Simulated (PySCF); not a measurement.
## Electronic structure of C$_{6}$H$_{5}$NP$_{2}$ in real space

Input file:

```
{"job": {"kind": "nmr", "xc": "PBE0", "basis": "pcSseg-1"}, "charge": 0, "multiplicity": 1}
C     -1.648676     0.925628     0.036920
C     -0.249664     0.381076     0.075881
C      0.777024     1.213974     0.472596
P      2.476536     0.888393     0.619807
C      2.595387    -0.768741     0.144189
P      1.400534    -1.904428    -0.365084
C     -0.075165    -0.960399    -0.297417
C     -1.217583    -1.693549    -0.682694
N     -2.136116    -2.303943    -1.001890
H     -1.669540     1.975532     0.319067
H     -2.290421     0.366157     0.717669
H     -2.069036     0.821131    -0.963166
H      0.502196     2.230410     0.734034
H      3.603847    -1.171715     0.167921
```

Run with:

```sh
OMP_NUM_THREADS=1 python probes_run.py task.json out
```

Geometry: GFN2-xTB.

Theory: PySCF, PBE0/pcSseg-1, SCF density, gas phase, non-relativistic.

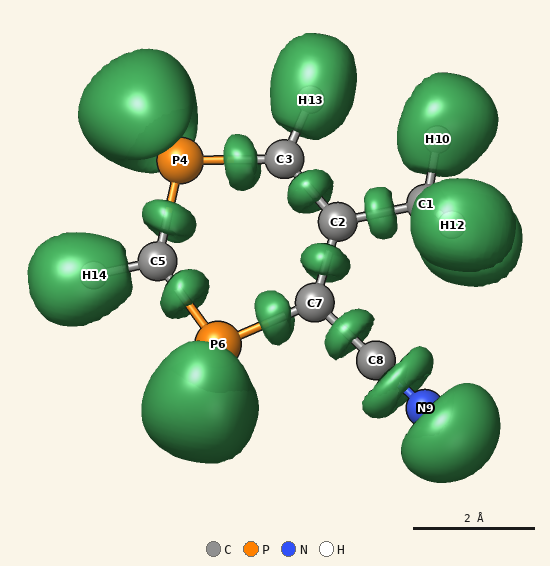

Figure 1. Isosurface of the ELF at 0.8 (green), seen across its widest extent. Core shells and regions of very low density are left out.

**Identify the bonds, lone pairs and shells in this picture.**

At this value the surface marks out four regions between bonded C–C atoms (shared pairs), one region between bonded C–N atoms (shared pairs), four regions between bonded C–P atoms (shared pairs), five regions around hydrogen nuclei, one lobe on N, pointing away from the bonds (lone pairs) and two lobes on P, pointing away from the bonds (lone pairs). Along the contacts the grid gives the following. C–N (1.15 Å): the ELF peaks at about 0.85 between the atoms; a multiple bond. C–C (1.38 Å): the ELF peaks at about 0.95 between the atoms; localised, covalent bonding.

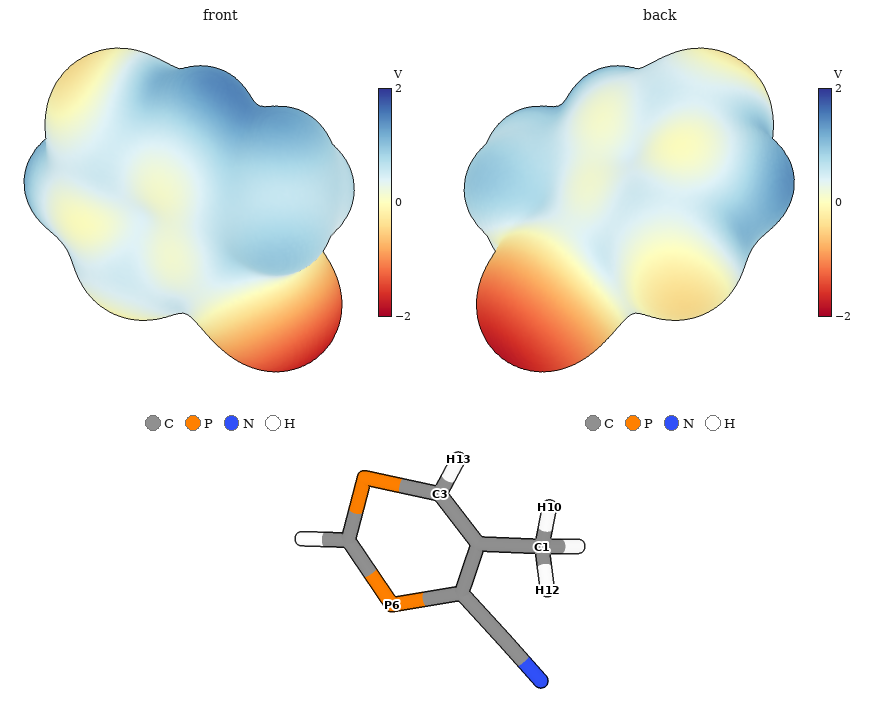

Figure 2. The electrostatic potential painted on the density surface at 0.002 e/bohr³, seen from the front and from behind; red is negative and blue positive. The bare structure is drawn below in the same view.

**Where is the surface potential most negative and most positive?**

The most negative region (about −1.8 V) lies over N9, the most positive (about +1.4 V) over H13. N9 is a likely acceptor of a hydrogen bond.

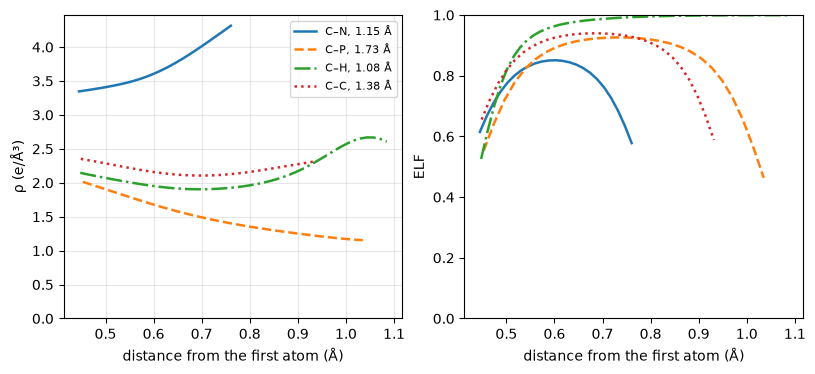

Figure 3. Electron density and electron localisation function along straight lines between neighbouring atoms. The curves leave out the atomic cores.

**What can be read from the curves?**

C–N (1.15 Å): the density is about 3.5 e/Å³ at the midpoint; the ELF peaks at about 0.85 between the atoms; a short, multiple covalent bond.
C–P (1.73 Å): ρ at the midpoint is about 1.3 e/Å³; the ELF peaks at about 0.95 between the atoms: localised, covalent bonding.
C–H (1.08 Å): ρ is about 2 e/Å³ halfway; the ELF climbs to about 1 towards the hydrogen, as it does in any bond to H (an ordinary covalent bond to hydrogen).
C–C (1.38 Å): ρ is about 2.1 e/Å³ halfway; the ELF peaks at about 0.95 between the atoms; a covalent bond.

The PBE0/pcSseg-1 NMR shielding run behind this (14 atoms in its input) took 76 s on one thread of Arm Neoverse N1, with a peak memory of 0.84 GiB. The host was shared with other jobs, which can slow a run.
